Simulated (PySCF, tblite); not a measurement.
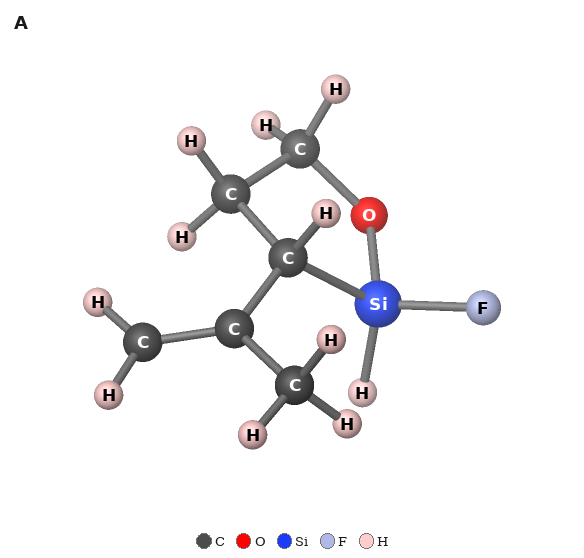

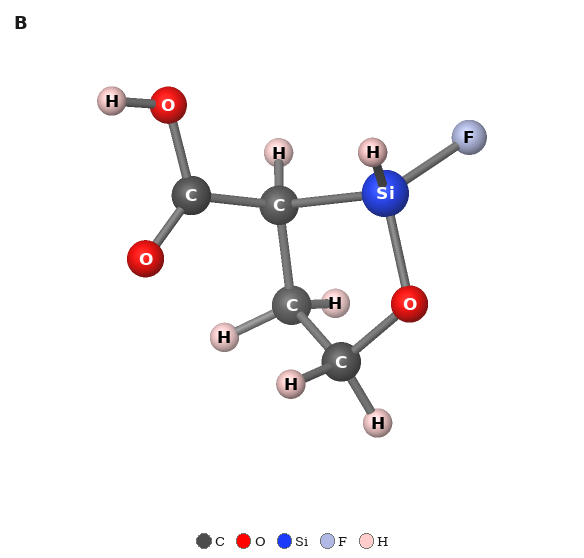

Two related species, optimised with GFN2-xTB; properties computed with PySCF 2.14.0. Both: charge 0, singlet.

Identify both.

Answer. A is C6H11FOSi (C=C(C)[C@@H]1CCO[Si@H]1F), B is C4H7FO3Si (O=C(O)[C@@H]1CCO[Si@H]1F).

Compare them. With PBE0/pcSseg-1: dipole moment (D), HOMO–LUMO gap (eV), HOMO energy (Kohn–Sham orbital) (eV), shielding of Si (ppm), Hirshfeld charge of Si (e), IAO charge of Si (e). With GFN2-xTB: mean Si–C length (Å), mean Si–F length (Å), mean Si–H length (Å), mean Si–O length (Å).

```json
{"quantity": "dipole moment (D)", "A": "2.24", "B": "1.68"}
{"quantity": "HOMO–LUMO gap (eV)", "A": "7.56", "B": "8.16"}
{"quantity": "HOMO energy (Kohn–Sham orbital) (eV)", "A": "−7.13", "B": "−8.23"}
{"quantity": "shielding of Si (ppm)", "A": "345.3", "B": "350.3"}
{"quantity": "Hirshfeld charge of Si (e)", "A": "0.48", "B": "0.50"}
{"quantity": "IAO charge of Si (e)", "A": "1.38", "B": "1.41"}
{"quantity": "mean Si–C length (Å)", "A": "1.911", "B": "1.920"}
{"quantity": "mean Si–F length (Å)", "A": "1.612", "B": "1.608"}
{"quantity": "mean Si–H length (Å)", "A": "1.444", "B": "1.442"}
{"quantity": "mean Si–O length (Å)", "A": "1.622", "B": "1.615"}
```

Each is one conformer, and GFN2-xTB frequency runs at these geometries show minima.

The geometry is semi-empirical. Around Si such bond lengths and angles can be off by a tenth of an ångström or more and by several degrees, and values that hang on the shape move with them.

Wall-clock times with 16 to 20 atoms in the input: PBE0/pcSseg-1 NMR shielding in PySCF (2 runs), 51 to 82 s each. They ran on one thread of Arm Neoverse V1. The hosts were shared with other jobs.
